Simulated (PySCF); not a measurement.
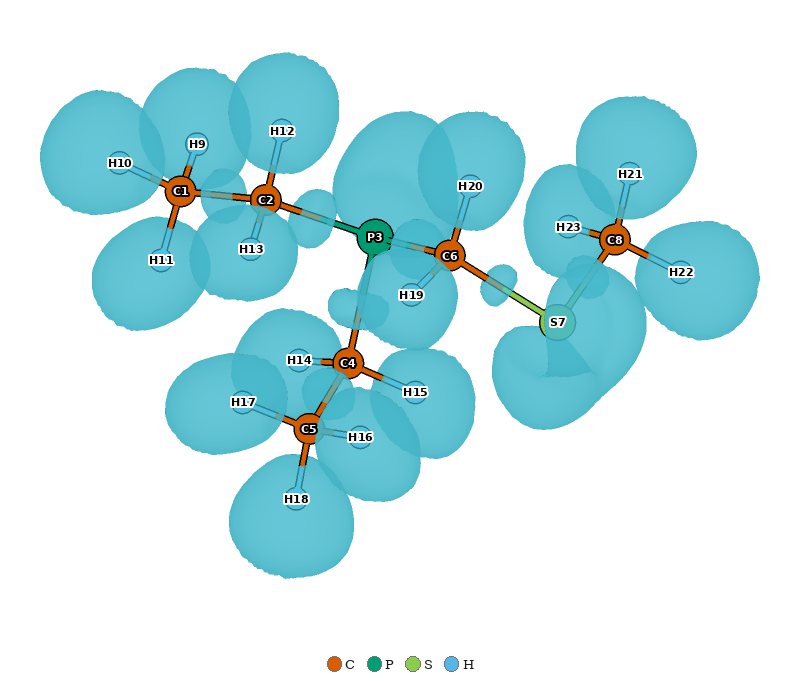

The picture shows: C$_{6}$H$_{15}$PS (SMILES CCP(CC)CSC). Isosurface of the ELF at 0.85 (cyan), seen across its widest extent. Core shells and regions of very low density are left out.

Geometry: GFN2-xTB.

Computed with PBE0/pcSseg-1, SCF density, gas phase, non-relativistic in PySCF 2.14.0.

Input

```
{"job": {"kind": "nmr", "xc": "PBE0", "basis": "pcSseg-1"}, "charge": 0, "multiplicity": 1}
C     -2.227591     1.921699    -0.364287
C     -1.080644     1.457185     0.522777
P      0.231446     0.562254    -0.454729
C     -0.623773    -1.031452    -0.903966
C     -1.367870    -1.798475     0.180334
C      1.215665    -0.007892     1.030440
S      2.411043    -1.313706     0.622262
C      3.468688    -0.377743    -0.510707
H     -1.850569     2.522471    -1.189682
H     -2.929994     2.524657     0.208730
H     -2.765337     1.072028    -0.779632
H     -0.587039     2.325379     0.970878
H     -1.448484     0.826032     1.335932
H     -1.303078    -0.780854    -1.724866
H      0.162023    -1.667539    -1.324121
H     -0.686911    -2.128734     0.960963
H     -2.158385    -1.200119     0.627340
H     -1.825598    -2.683701    -0.258280
H      0.569423    -0.416298     1.807973
H      1.768780     0.841654     1.438366
H      3.934087     0.444755     0.026044
H      4.225856    -1.061771    -0.878788
H      2.863511    -0.002843    -1.332903
```

Run with:

```sh
OMP_NUM_THREADS=1 python probes_run.py task.json out
```

What do the ELF domains correspond to?

Answer. At this value the surface marks out two regions between bonded C–C atoms (shared pairs), three regions between bonded C–P atoms (shared pairs), two regions between bonded C–S atoms (shared pairs), 15 regions around hydrogen nuclei, one lobe on P, pointing away from the bonds (lone pairs) and one region wrapped around S (its lone pairs, merged into a ring or cap). Profiles from the grid: C–C (1.52 Å): the ELF peaks at about 0.95 between the atoms; localised, covalent bonding. C–S (1.81 Å): the ELF peaks at about 0.90 between the atoms (a covalent bond).

Run time: the PBE0/pcSseg-1 NMR shielding run behind this (23 atoms in its input) took 55 s of wall time on one thread of Intel Xeon Platinum 8488C, with a peak memory of 1.1 GiB. The host was shared with other jobs.
